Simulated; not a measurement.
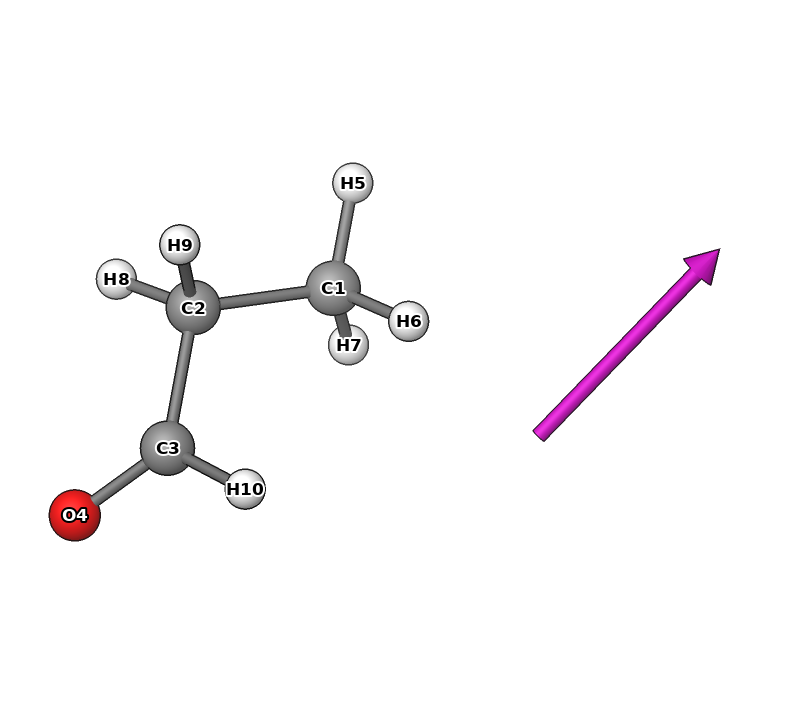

The arrow beside the molecule shows the direction of the dipole moment, from the negative to the positive end (its length means nothing). Computed geometry: PBE-D4/def2-SVP optimisation. No frequency run is at hand to confirm it as a minimum. Method: RKS PBE-D4/def2-SVP.

Estimate the dipole moment.

Answer. 2.58 D; it points from the side of O4 to the side of H5 (the outermost atoms at the two ends).

Timing: the run behind this (10 atoms in its input) took 4.2 s of wall time on 4 threads of Arm Neoverse V2. The host was shared, so the time is rough. The program was a development build.
